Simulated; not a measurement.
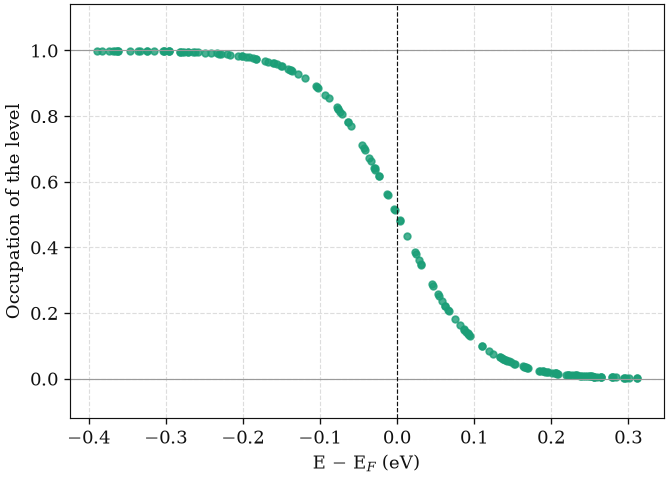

Occupations of the one-electron levels of the k mesh against their energy, from a run on Br, space group Fd-3m (No. 227), 2 atoms in the cell, with the program.

Question: Name the smearing function and its width.

Answer: Fermi-Dirac smearing with a width of 0.05 eV. The occupations stay between 0 and 1 and have long exponential tails; the slope at the Fermi level is 1/(4 × width).

The run behind this (2 atoms in its input) needed 8.7 s (wall time) on one thread of Arm Neoverse V1, with a peak memory of 0.35 GiB. The host was shared with other jobs. The program was a development build.
